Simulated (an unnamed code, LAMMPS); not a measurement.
# Amorphous Al2O3 (155 atoms): where an added charge goes, part 3 of 4

Does an extra electron or hole in amorphous Al2O3 (155 atoms) stay spread out, or do the atoms trap it?

unnamed code; Kohn-Sham DFT, PBE, PAW (set soft_1), plane waves.

The cell: 62 Al and 93 O. The quench rate of 20 K/ps is orders of magnitude faster than experiment. The network of bonds at the start is that of the classical potential that made the cell. Only the Γ point is sampled, in a cell whose shortest periodic width is 12 Å.

So far. Step 6 (An extra electron, atoms relaxed): The relaxation converged after 3 steps, 0.0107 eV below its start, with a largest force component of 0.026 eV/Å. Step 6 (An extra electron, atoms relaxed): An extra electron, atoms relaxed: the energy stands 7.71 eV above that of the reference. An odd electron should give 1 μB; this run ended with the carrier shared between both spins.

**7. An extra electron, levels at the relaxed geometry**

A single point at the new geometry gives levels and spin density.

Input file input.yaml:

```yaml
crystal:
  lattice:
    - [12.2588, 0.0, 0.0]
    - [0.0, 12.2588, 0.0]
    - [0.0, 0.0, 12.2588]
  atoms:
    - { symbol: Al, position: [0.92883, 0.9978, 0.36997] }
    - { symbol: Al, position: [0.40265, 0.7806, 0.89878] }
    - { symbol: Al, position: [0.02149, 0.52926, 0.24243] }
    - { symbol: Al, position: [0.87222, 0.35063, 0.64935] }
    - { symbol: Al, position: [0.23763, 0.62862, 0.01958] }
    - { symbol: Al, position: [0.06263, 0.32467, 0.3872] }
    [... 143 atom lines left out ...]
    - { symbol: O, position: [0.21109, 0.04589, 0.10451] }
    - { symbol: O, position: [0.43177, 0.79041, 0.76092] }
    - { symbol: O, position: [0.41742, 0.35865, 0.895] }
    - { symbol: O, position: [0.88228, 0.07385, 0.07742] }
    - { symbol: O, position: [0.8282, 0.95499, 0.63353] }
    - { symbol: O, position: [0.66064, 0.07581, 0.75029] }
total_charge: -1
kpoints:
  mp_grid: { grid: [1, 1, 1] }
hamiltonian:
  xc: pbe
  pseudopotentials: { kind: paw, paw: { folder: soft_1 } }
scf:
  occupations: { method: fermi_dirac, width: 0.01 }
  lower_state_search: "off"
output:
  forces: true
  stress: true
  populations: true
  dos:
    method: { smearing: { sigma: 0.15 } }
    de: 0.1
    projected: { site_lists: { Al: [Al], O: [O] } }
  eigenvalues: true
  write_density: true
  write_potential: true
  volumetric_format: npy
magnetization:
  spin_polarized: true
  initial_magnetization: 1
```

Launch:

```
$ dft run input.yaml --threads 4 --pin off --max-ram 8192MiB --backend cpu --events-out ev --progress --plain --runs-dir out
```

Numbers of over 12 decimals in the logs are rounded to 6 here.

Log:

```text
[...]
Crystal: 155 atoms, lattice volume = 1842.230 Å³
Basis set: ecut = 420 eV, 36041 PW (Γ), exchange–correlation on 180×180×180 points (8 copies of the dense FFT grid, shifted against one another)
Bands: 528, of which v1, the nominal top of the filled ones, is band 373 counted from 1 (372 counted from 0)
Symmetry: 1 space group operations
[...]
k-points: 1
[...]
Starting moments: Σ|m| = 1 μB on 155 of 155 sites
[...]
SCF iter   1: F=—  HF=-86377.855877 eV  |F-HF|=—  |Δ(HF+E_count)|=         —  Δρ=6.09e-2 (↑6.04e-2 ↓6.09e-2)  dr2=2.82e2  dr2_m=1.87e-3  M=1.000 μB ∫|m|=1.002 μB  β_m=1.00  ethr=3.10e-3  ⟨swp⟩=6.0  Hψ=4096  notcnv=0  defer=230
[...]
SCF iter   2: F=—  HF=-86316.418110 eV  |F-HF|=—  |Δ(HF+E_count)|=         —  Δρ=2.63e-2 (↑2.62e-2 ↓2.63e-2)  dr2=6.11e1  dr2_m=4.45e-4  M=0.602 μB ∫|m|=0.638 μB  β_m=0.30  ethr=3.10e-3  ⟨swp⟩=2.0  Hψ=1972  notcnv=0  defer=300
[...]
SCF iter   7: F=—  HF=-86301.973682 eV  |F-HF|=—  |Δ(HF+E_count)|=   6.52e-2  Δρ=2.93e-4 (↑2.74e-4 ↓2.93e-4)  dr2=7.74e-3  dr2_m=3.44e-5  M=0.525 μB ∫|m|=0.554 μB  β_m=0.30  ethr=7.63e-6  ⟨swp⟩=3.0  Hψ=1338  notcnv=0  defer=299
[...]
SCF iter   9: F=—  HF=-86301.983547 eV  |F-HF|=—  |Δ(HF+E_count)|=   6.69e-3  Δρ=9.43e-5 (↑9.43e-5 ↓9.34e-5)  dr2=8.40e-4  dr2_m=1.79e-6  M=0.492 μB ∫|m|=0.518 μB  β_m=0.63  ethr=6.42e-7  ⟨swp⟩=2.5  Hψ=1310  notcnv=0  defer=299
[...]
SCF iter  19: F=-86301.988150 eV  HF=-86301.988150 eV  |F-HF|=6.37e-9  |Δ(HF+E_count)|=   1.01e-6  Δρ=8.23e-7 (↑6.48e-7 ↓8.23e-7)  dr2=2.38e-8  dr2_m=3.54e-9  M=0.200 μB ∫|m|=0.210 μB  β_m=0.89  ethr=2.87e-12  ⟨swp⟩=7.0  Hψ=7613  notcnv=0
SCF iter  20: F=-86301.988150 eV  HF=-86301.988150 eV  |F-HF|=5.86e-9  |Δ(HF+E_count)|=   1.73e-7  Δρ=4.42e-7 (↑4.42e-7 ↓4.23e-7)  dr2=1.17e-8  dr2_m=5.18e-10  M=0.180 μB ∫|m|=0.189 μB  ethr=2.87e-12  ⟨swp⟩=7.0  Hψ=7412  notcnv=0
SCF 1 converged in 20 iterations: F = -86301.988150 eV  dr2 = 1.17e-8
[...]
SCF converged after 20 iterations
Magnetization: 0.1804 μB (372.5902 up, 372.4098 down)
Absolute magnetization: 0.1895 μB (∫|ρ↑−ρ↓|, with the PAW one-centre terms)
[...]
Per-site moments (μB) at R_I (Å): [(0.00037675, 0.726798), (6.915344918685556e-5, 0.706512), (0.000329224, 0.762897), (0.000309712, 0.733352), (8.162617534121521e-5, 0.696940), [...]
Free energy (F): -86301.988150 eV
[...]
Internal energy: -86301.974615 eV  (E = F + TS)
E sigma→0 (E₀):  -86301.981383 eV
Entropy (-TS):   -0.013536 eV (-0.087 meV/atom)
Fermi energy:    7.704128 eV
[...]
Σ components = -86301.988150   (vs F -86301.988150, Δ=0.00e0)
--- Forces (eV/Å), atoms counted from 1 ---
  atom   1  Al     0.00031524     0.00777849    -0.00826954
  atom   2  Al    -0.00940158     0.00143103     0.00060295
  atom   3  Al    -0.00651588    -0.00345640     0.01123665
  atom   4  Al    -0.00420124    -0.00102935     0.00813396
[...]
atom 155  O      0.00502137    -0.00147058     0.00273558
  max |Σ_I F_I| component: 6.78e-5 eV/Å
--- Stress (GPa, compression-positive) ---
       -0.556299      -0.480881      -0.511756
       -0.480882      -1.016208       0.688266
       -0.511755       0.688273      -0.663521
  P = ⅓ Tr σ = -0.7453 GPa (-7.453 kbar)
--- Band table (eV) ---
[...]
--- Löwdin populations: 155 sites ---
  site symbol       q [e]    m [muB]
     0     Al      1.6411     0.0034
     1     Al      1.6807     0.0014
     2     Al      1.6618     0.0024
[...]
154      O      6.8318     0.0003
  spilling = 0.008360 (of n_electrons = 745.000000)
```

Run time: 3 min. Hardware: 4 threads of Arm Neoverse V1, shared host; peak memory 4.7 GiB.

An extra electron, levels at the relaxed geometry: the energy stands 7.71 eV above that of the reference, with a moment of 0.18 μB. An odd electron should give 1 μB; this run ended with the carrier shared between both spins.

The levels nearest the highest filled one (over half full), pooled over k-points and spins:

| level less the highest filled one (eV) | occupation |
| --- | --- |
| -3.43 | 1 |
| -3.12 | 1 |
| -3.12 | 1 |
| 0 | 0.59 |
| 0.0073 | 0.41 |
| 1.34 | 0 |
| 1.36 | 0 |
| 1.48 | 0 |

**8. Neutral at the geometry of the electron**

The neutral cell at the new geometry gives the energy of that geometry without the charge.

input.yaml, the sections that differ from step 7:

```yaml
crystal:
  lattice:
    - [12.2588, 0.0, 0.0]
    - [0.0, 12.2588, 0.0]
    - [0.0, 0.0, 12.2588]
  atoms:
    [... the 155 atom lines of step 7 ...]
scf:
  occupations: { method: fixed }
output:
  forces: true
  stress: true
  populations: true
  dos:
    method: { smearing: { sigma: 0.15 } }
    de: 0.1
    projected: { site_lists: { Al: [Al], O: [O] } }
  eigenvalues: true
# kpoints, hamiltonian: as in step 7
# total_charge: removed
# magnetization: removed
```

Log:

```text
[...]
Crystal: 155 atoms, lattice volume = 1842.230 Å³
Basis set: ecut = 420 eV, 36041 PW (Γ), exchange–correlation on 180×180×180 points (8 copies of the dense FFT grid, shifted against one another)
Bands: 527, of which v1, the nominal top of the filled ones, is band 372 counted from 1 (371 counted from 0)
Symmetry: 1 space group operations
[...]
k-points: 1
[...]
SCF iter   1: F=—  HF=-86389.911708 eV  |F-HF|=—  |Δ(HF+E_count)|=         —  Δρ=1.24e-1  dr2=2.96e2  ethr=3.10e-3  ⟨swp⟩=5.0  Hψ=1803  notcnv=0  defer=151
[...]
SCF iter  12: F=—  HF=-86309.682794 eV  |F-HF|=—  |Δ(HF+E_count)|=   1.77e-7  Δρ=5.04e-6  dr2=3.54e-7  ethr=1.34e-11  ⟨swp⟩=18.0  Hψ=3738  notcnv=0
SCF iter  13: F=-86309.682794 eV  HF=-86309.682794 eV  |F-HF|=6.50e-9  |Δ(HF+E_count)|=   8.21e-8  Δρ=9.94e-7  dr2=1.63e-8  ethr=1.34e-11  ⟨swp⟩=2.0  Hψ=1576  notcnv=0
SCF 1 converged in 13 iterations: F = -86309.682794 eV  dr2 = 1.63e-8
[...]
SCF converged after 13 iterations
Free energy (F): -86309.682794 eV
[...]
Internal energy: -86309.682794 eV  (E = F + TS)
E sigma→0 (E₀):  -86309.682794 eV
Fermi energy:    4.639328 eV
[...]
Σ components = -86309.682794   (vs F -86309.682794, Δ=0.00e0)
--- Forces (eV/Å), atoms counted from 1 ---
  atom   1  Al     0.05771522     0.06768747    -0.01879807
  atom   2  Al    -0.06618232     0.02018636    -0.02507584
  atom   3  Al     0.07939486    -0.02322399     0.04372688
  atom   4  Al     0.00702693     0.00444033     0.04892533
[...]
atom 155  O      0.05410355    -0.00232054     0.01137435
  max |Σ_I F_I| component: 5.50e-5 eV/Å
--- Stress (GPa, compression-positive) ---
       -0.745501      -0.462793      -0.517889
       -0.462793      -1.163573       0.701463
       -0.517888       0.701469      -0.831222
  P = ⅓ Tr σ = -0.9134 GPa (-9.134 kbar)
--- Band table (eV) ---
[...]
--- Löwdin populations: 155 sites ---
  site symbol       q [e]
     0     Al      1.6231
     1     Al      1.6715
     2     Al      1.6489
[...]
154      O      6.8300
  spilling = 0.008315 (of n_electrons = 744.000000)
```

The job ended after 56 s (4 threads; peak memory 2.7 GiB).

Neutral at the geometry of the electron: the energy stands 0.0111 eV above that of the reference.

**9. An extra hole, atoms held**

The electron count changes by one with the atoms held: a vertical process, on a uniform background, with spin and a narrow Fermi–Dirac smearing. Its energy against the neutral cell hangs on the program's zero of potential.

Changes to input.yaml since step 8:

```diff
@@ -6,3 +6,4 @@
   atoms:
-    [... the 155 atom lines of step 7 ...]
+    [... the 155 atom lines of step 4 ...]
+total_charge: 1
 kpoints:
@@ -13,3 +14,4 @@
 scf:
-  occupations: { method: fixed }
+  occupations: { method: fermi_dirac, width: 0.01 }
+  lower_state_search: "off"
 output:
@@ -23 +25,7 @@
   eigenvalues: true
+  write_density: true
+  write_potential: true
+  volumetric_format: npy
+magnetization:
+  spin_polarized: true
+  initial_magnetization: 1
```

Log:

```text
[...]
Crystal: 155 atoms, lattice volume = 1842.230 Å³
Basis set: ecut = 420 eV, 36041 PW (Γ), exchange–correlation on 180×180×180 points (8 copies of the dense FFT grid, shifted against one another)
Bands: 527, of which v1, the nominal top of the filled ones, is band 372 counted from 1 (371 counted from 0)
Symmetry: 1 space group operations
[...]
k-points: 1
[...]
Starting moments: Σ|m| = 1 μB on 155 of 155 sites
[...]
SCF iter   1: F=—  HF=-86396.633910 eV  |F-HF|=—  |Δ(HF+E_count)|=         —  Δρ=6.35e-2 (↑6.35e-2 ↓6.32e-2)  dr2=3.04e2  dr2_m=2.59e-1  M=1.000 μB ∫|m|=1.024 μB  β_m=1.00  ethr=3.10e-3  ⟨swp⟩=6.0  Hψ=4078  notcnv=0  defer=240
[...]
SCF iter   2: F=—  HF=-86329.542674 eV  |F-HF|=—  |Δ(HF+E_count)|=         —  Δρ=2.81e-2 (↑2.70e-2 ↓2.81e-2)  dr2=6.68e1  dr2_m=2.74e-1  M=0.724 μB ∫|m|=0.874 μB  β_m=0.30  ethr=3.10e-3  ⟨swp⟩=2.0  Hψ=1970  notcnv=0  defer=298
[...]
SCF iter  15: F=—  HF=-86314.206460 eV  |F-HF|=—  |Δ(HF+E_count)|=   2.50e-1  Δρ=7.11e-3 (↑1.59e-3 ↓7.11e-3)  dr2=2.39e0  dr2_m=1.49e-1  M=1.000 μB ∫|m|=1.154 μB  β_m=0.30  ethr=6.62e-5  ⟨swp⟩=2.0  Hψ=1796  notcnv=0  defer=297
[...]
spin-set hold released at iteration 15 (site moments' squared step at or under half its running peak, from the soft ceiling on): the magnetisation degrees of freedom join the quasi-Newton model from the next iteration; the mixer history was flushed
SCF iter  16: F=—  HF=-86314.073289 eV  |F-HF|=—  |Δ(HF+E_count)|=   1.33e-1  Δρ=8.40e-3 (↑1.59e-3 ↓8.40e-3)  dr2=2.35e0  dr2_m=2.48e-1  M=0.882 μB ∫|m|=1.059 μB  β_m=0.24  ethr=6.62e-5  ⟨swp⟩=3.0  Hψ=1436  notcnv=0  defer=297
SCF iter  17: F=—  HF=-86313.931534 eV  |F-HF|=—  |Δ(HF+E_count)|=   1.42e-1  Δρ=3.17e-3 (↑8.23e-4 ↓3.17e-3)  dr2=5.06e-1  dr2_m=3.17e-2  M=0.901 μB ∫|m|=1.035 μB  β_m=0.24  ethr=6.62e-5  ⟨swp⟩=3.0  Hψ=1375  notcnv=0  defer=297
[...]
SCF iter  44: F=-86313.881965 eV  HF=-86313.881965 eV  |F-HF|=1.46e-8  |Δ(HF+E_count)|=  2.33e-10  Δρ=6.37e-7 (↑7.73e-8 ↓6.37e-7)  dr2=1.63e-8  dr2_m=1.73e-9  M=1.000 μB ∫|m|=1.099 μB  β_m=0.16  ethr=1.00e-12  ⟨swp⟩=5.0  Hψ=3938  notcnv=0
SCF iter  45: F=-86313.881965 eV  HF=-86313.881965 eV  |F-HF|=5.47e-9  |Δ(HF+E_count)|=  3.64e-10  Δρ=4.23e-7 (↑8.59e-8 ↓4.23e-7)  dr2=6.44e-9  dr2_m=6.97e-10  M=1.000 μB ∫|m|=1.099 μB  ethr=1.00e-12  ⟨swp⟩=4.5  Hψ=3869  notcnv=0
SCF 1 converged in 45 iterations: F = -86313.881965 eV  dr2 = 6.44e-9
[...]
SCF converged after 45 iterations
Magnetization: 0.9998 μB (371.9999 up, 371.0001 down)
Absolute magnetization: 1.0996 μB (∫|ρ↑−ρ↓|, with the PAW one-centre terms)
[...]
Per-site moments (μB) at R_I (Å): [(-5.167104305525671e-6, 0.725977), (-8.639459595043759e-5, 0.707044), (-2.7526865600170348e-5, 0.763210), (-8.444705211523662e-6, 0.732847), (-9.160533627543784e-5, 0.696646), [...]
Free energy (F): -86313.881965 eV
[...]
Internal energy: -86313.865770 eV  (E = F + TS)
E sigma→0 (E₀):  -86313.873867 eV
Entropy (-TS):   -0.016195 eV (-0.104 meV/atom)
Fermi energy:    4.033687 eV
[...]
Σ components = -86313.881965   (vs F -86313.881965, Δ=0.00e0)
--- Forces (eV/Å), atoms counted from 1 ---
  atom   1  Al     0.07833531    -0.02935757     0.00530343
  atom   2  Al    -0.16905130    -0.02712834    -0.10798417
  atom   3  Al    -0.02350065    -0.00084609     0.03117965
  atom   4  Al     0.01478163     0.03156972     0.02926966
[...]
atom 155  O     -0.03516221    -0.03932058    -0.01030914
  max |Σ_I F_I| component: 3.47e-5 eV/Å
--- Stress (GPa, compression-positive) ---
       -0.210871      -0.464613      -0.538932
       -0.464613      -0.657033       0.702686
       -0.538931       0.702693      -0.467275
  P = ⅓ Tr σ = -0.4451 GPa (-4.451 kbar)
--- Band table (eV) ---
[...]
--- Löwdin populations: 155 sites ---
  site symbol       q [e]    m [muB]
     0     Al      1.6201    -0.0001
     1     Al      1.6649    -0.0014
     2     Al      1.6451    -0.0003
[...]
154      O      6.8290     0.0002
  spilling = 0.008255 (of n_electrons = 743.000000)
```

The job ended after 3.9 min (4 threads; peak memory 4.7 GiB; 15 min of CPU time).

An extra hole, atoms held: the energy stands 4.19 eV below that of the reference, with a moment of 1.00 μB.

The levels nearest the highest filled one (over half full), pooled over k-points and spins:

| level less the highest filled one (eV) | occupation |
| --- | --- |
| -0.076 | 1 |
| -0.0607 | 0.999 |
| -0.0032 | 0.839 |
| 0 | 0.791 |
| 0.0186 | 0.37 |
| 3.74 | 0 |
| 3.75 | 0 |
| 5.09 | 0 |

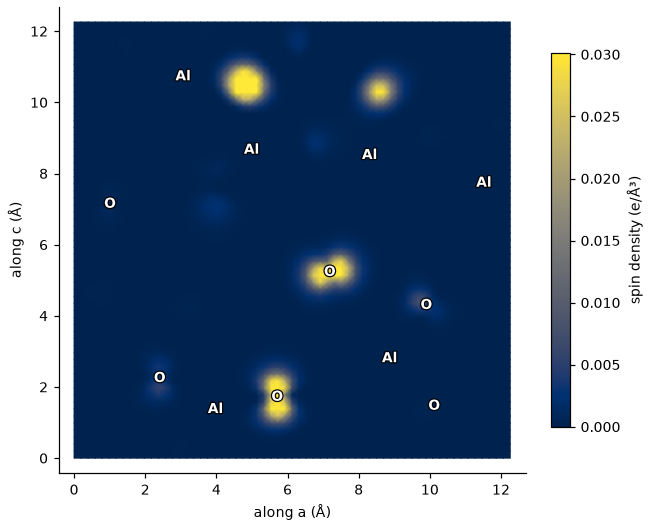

Spin density in the ac plane at fractional y = 0.200, with atoms of Al and O within 0.2 Å of it. The map starts off the cell's origin, so that atoms lie inside it.

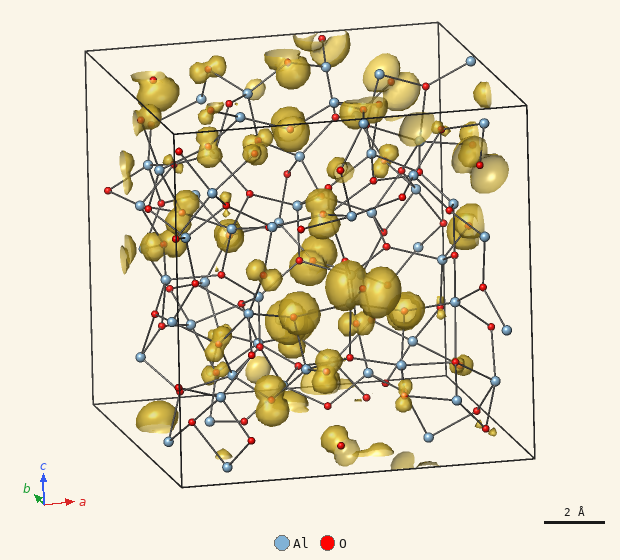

Surface of spin density = 0.0053 e/Å³, which holds about 70 % of the integral of its size. Bonds to atoms that aren't drawn are left out.

**10. An extra hole, atoms relaxed**

The atoms now respond to the charge; the energy gained comes from screening by the atoms, from trapping if the charge localises, and from any strain left in the reference.

input.yaml, the sections that differ from step 9:

```yaml
output:
  forces: true
relax:
  f_tol: 0.05
  max_steps: 90
# crystal, total_charge, kpoints, hamiltonian, scf, magnetization: as in step 9
```

Log:

```text
[...]
Crystal: 155 atoms, lattice volume = 1842.230 Å³
Basis set: ecut = 420 eV, 36041 PW (Γ), exchange–correlation on 180×180×180 points (8 copies of the dense FFT grid, shifted against one another)
Bands: 527, of which v1, the nominal top of the filled ones, is band 372 counted from 1 (371 counted from 0)
Symmetry: 1 space group operations
[...]
k-points: 1
[...]
Starting moments: Σ|m| = 1 μB on 155 of 155 sites
[...]
SCF iter   1: F=—  HF=-86396.633911 eV  |F-HF|=—  |Δ(HF+E_count)|=         —  Δρ=6.35e-2 (↑6.35e-2 ↓6.32e-2)  dr2=3.04e2  dr2_m=2.59e-1  M=1.000 μB ∫|m|=1.024 μB  β_m=1.00  ethr=3.10e-3  ⟨swp⟩=6.0  Hψ=4078  notcnv=0  defer=240
[...]
SCF iter   2: F=—  HF=-86329.542668 eV  |F-HF|=—  |Δ(HF+E_count)|=         —  Δρ=2.81e-2 (↑2.70e-2 ↓2.81e-2)  dr2=6.68e1  dr2_m=2.74e-1  M=0.724 μB ∫|m|=0.874 μB  β_m=0.30  ethr=3.10e-3  ⟨swp⟩=2.0  Hψ=1970  notcnv=0  defer=298
[...]
SCF iter  15: F=—  HF=-86314.208023 eV  |F-HF|=—  |Δ(HF+E_count)|=   2.51e-1  Δρ=7.12e-3 (↑1.59e-3 ↓7.12e-3)  dr2=2.40e0  dr2_m=1.49e-1  M=1.000 μB ∫|m|=1.154 μB  β_m=0.30  ethr=6.62e-5  ⟨swp⟩=2.0  Hψ=1796  notcnv=0  defer=297
[...]
SCF iter  17: F=—  HF=-86313.931977 eV  |F-HF|=—  |Δ(HF+E_count)|=   1.41e-1  Δρ=3.17e-3 (↑8.25e-4 ↓3.17e-3)  dr2=5.09e-1  dr2_m=3.20e-2  M=0.902 μB ∫|m|=1.035 μB  β_m=0.24  ethr=6.62e-5  ⟨swp⟩=3.0  Hψ=1375  notcnv=0  defer=297
[...]
SCF iter  38: F=-86313.881959 eV  HF=-86313.881965 eV  |F-HF|=5.85e-6  |Δ(HF+E_count)|=   3.17e-7  Δρ=1.31e-5 (↑1.40e-6 ↓1.31e-5)  dr2=6.65e-6  dr2_m=7.49e-7  M=1.000 μB ∫|m|=1.099 μB  β_m=0.12  ethr=1.20e-9  ⟨swp⟩=1.0  Hψ=1819  notcnv=0
SCF iter  39: F=-86313.881965 eV  HF=-86313.881965 eV  |F-HF|=7.18e-8  |Δ(HF+E_count)|=   1.03e-7  Δρ=1.38e-6 (↑8.72e-7 ↓1.38e-6)  dr2=9.07e-8  dr2_m=8.11e-9  M=1.000 μB ∫|m|=1.099 μB  ethr=8.95e-10  ⟨swp⟩=1.0  Hψ=1819  notcnv=0
SCF 1 converged in 39 iterations: F = -86313.881965 eV  dr2 = 9.07e-8
[...]
relax step   1: F+E_penalty+E_count = -86313.88196492 eV  Δ(F+E_penalty+E_count) = +0.000e0 eV  max|allowed force component| = 9.379e-1 eV/Å  Δτ_max = 0.0000 Å  (39 SCF iters, dr2 threshold 6.25e-5 eV, accepted)
[...]
relax step   2: F+E_penalty+E_count = -86313.95904203 eV  Δ(F+E_penalty+E_count) = -7.708e-2 eV  max|allowed force component| = 6.590e-1 eV/Å  Δτ_max = 0.0233 Å  (15 SCF iters, dr2 threshold 5.50e-5 eV, accepted)
[...]
relax step   3: F+E_penalty+E_count = -86314.04203851 eV  Δ(F+E_penalty+E_count) = -8.300e-2 eV  max|allowed force component| = 1.628e-1 eV/Å  Δτ_max = 0.0585 Å  (18 SCF iters, dr2 threshold 2.71e-5 eV, accepted)
[...]
relax step   4: F+E_penalty+E_count = -86314.05417746 eV  Δ(F+E_penalty+E_count) = -1.214e-2 eV  max|allowed force component| = 9.487e-2 eV/Å  Δτ_max = 0.0224 Å  (18 SCF iters, accepted)
[...]
relax step   5: F+E_penalty+E_count = -86313.95851448 eV  Δ(F+E_penalty+E_count) = +9.566e-2 eV  max|allowed force component| = 4.311e-1 eV/Å  Δτ_max = 0.2000 Å  (20 SCF iters, rejected (line search))
[...]
relax step   6: F+E_penalty+E_count = -86314.06437784 eV  Δ(F+E_penalty+E_count) = -1.020e-2 eV  max|allowed force component| = 4.375e-2 eV/Å  Δτ_max = 0.0381 Å  (17 SCF iters, accepted)
SCF converged after 17 iterations
Magnetization: 0.9997 μB (371.9998 up, 371.0002 down)
Absolute magnetization: 1.1003 μB (∫|ρ↑−ρ↓|, with the PAW one-centre terms)
[...]
Per-site moments (μB) at R_I (Å): [(-3.428381372547426e-6, 0.724290), (-3.289853687822464e-5, 0.706531), (-3.261827055151201e-6, 0.763124), (5.715302107576285e-8, 0.732514), (-1.3761719219220798e-5, 0.696547), [...]
Free energy (F): -86314.064378 eV
[...]
Internal energy: -86314.054381 eV  (E = F + TS)
E sigma→0 (E₀):  -86314.059379 eV
Entropy (-TS):   -0.009997 eV (-0.064 meV/atom)
Fermi energy:    4.230882 eV
[...]
Σ components = -86314.064378   (vs F -86314.064378, Δ=0.00e0)
--- Forces (eV/Å), atoms counted from 1 ---
  atom   1  Al    -0.00742222    -0.00327087     0.00225940
  atom   2  Al     0.00018116     0.02478389    -0.01091621
  atom   3  Al     0.00392167    -0.01755057     0.00293168
  atom   4  Al    -0.00555792     0.00582453     0.00041689
[...]
atom 155  O      0.00258482    -0.01185283     0.00039684
  max |Σ_I F_I| component: 6.46e-5 eV/Å
--- Relaxed structure (6 steps of the walk, 5 accepted, 0 SCFs on fresh bases) ---
  F+E_penalty+E_count = -86314.06437784 eV   max|allowed force component| = 4.375e-2 eV/Å
  atoms:
    - { symbol: Al, position: [0.929740, 0.997646, 0.371413] }
    - { symbol: Al, position: [0.401213, 0.780561, 0.897609] }
    - { symbol: Al, position: [0.022023, 0.529550, 0.242981] }
    - { symbol: Al, position: [0.871546, 0.350781, 0.649138] }
[...]
- { symbol: O, position: [0.659720, 0.076262, 0.751333] }
```

Wall time 9.1 min (4 threads); peak memory 4.6 GiB.

The relaxation converged after 6 steps, 0.182 eV below its start, with a largest force component of 0.044 eV/Å.

An extra hole, atoms relaxed: the energy stands 4.37 eV below that of the reference, with a moment of 1.00 μB.

(Continued in part 4 of 4.)

[Logs are printed without paths, hosts, clocks, repeated set-up lines and the standing remarks that a program may print on its own settings, such as how far it seeks lower states.]

[Hosts, paths, dates, database ids (printed as entryN), source tags and the programs' standing remarks are cut or masked in the printed files.]
